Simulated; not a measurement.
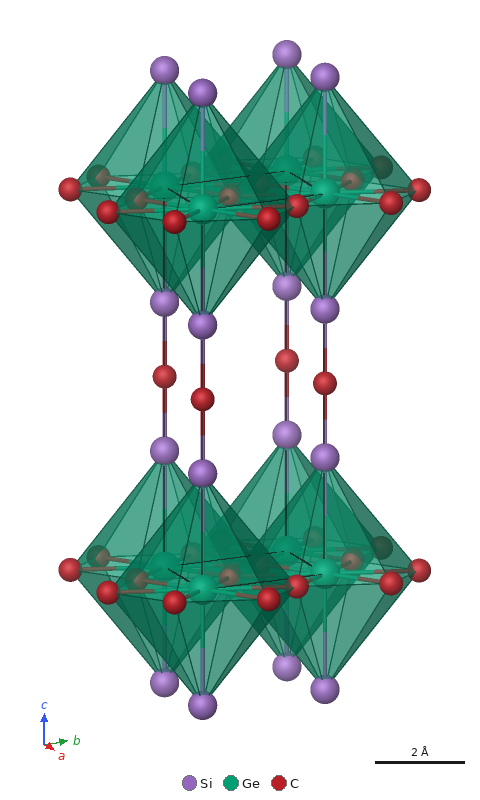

Structure drawing (polyhedral), viewed slightly off an axis. Lines trace the edges of the conventional unit cell. Some atoms of the next cells are drawn as well. Cell: a = 3.77 Å, b = 3.77 Å, c = 8.65 Å, α = 90.00°, β = 90.00°, γ = 120.00°.

It derives from a random cell made by a generator, so it need not be a real form of the compound. Earlier steps of the study may have refined or changed the cell and positions. It was the input of a calculation with the program.

Explain the picture.

Answer. Its composition is Si$_{2}$GeC$_{3}$. The lattice is primitive hexagonal and the space group P6/mmm (No. 191). The cell has 6 atoms, namely 2 Si, 1 Ge, 3 C. Each Si has one Ge and one C in a nearly linear arrangement (about 2.6 Å to Ge, 1.7 Å to C). Around each Ge lie six C and two Si (about 2.2 Å to C, 2.6 Å to Si). C takes two kinds of site: 1b with two Si in a linear arrangement at about 1.7 Å; 2c with three Ge in a trigonal planar arrangement at about 2.2 Å. The bonds build a three-dimensional framework.

Theory: DFT PBE, scalar-relativistic, plane waves, PAW. Numerical settings: a basis cut at 420 eV, a 12×12×6 grid in reciprocal space, Gaussian smearing of 0.1 eV, no spin polarisation.

Is the electronic structure metallic or gapped?

Answer. A metal: bands cross the Fermi level.

What does a Bader analysis give?

Answer. Si +1.07 e; Ge +1.15 e; C -2.13 to -0.57 e.

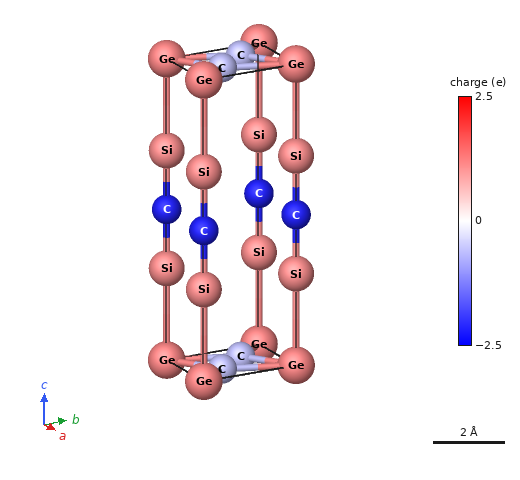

The atoms coloured by those charges. The run's cell of 6 atoms is drawn.

Is the structure relaxed at this level of theory?

Answer. Yes. All forces vanish to within 0.01 eV/Å. The pressure is 0.0 GPa, close to zero.

Timing: the PBE single point behind this (6 atoms in its input) took 89 s (wall time) on one thread of Arm Neoverse V1, with a peak memory of 0.55 GiB. Command: `dft run input.yaml --threads 1 --pin off --max-ram 2560MiB --backend cpu --events-out ev --progress --plain --runs-dir out`. The host was shared, and the program was a development build.
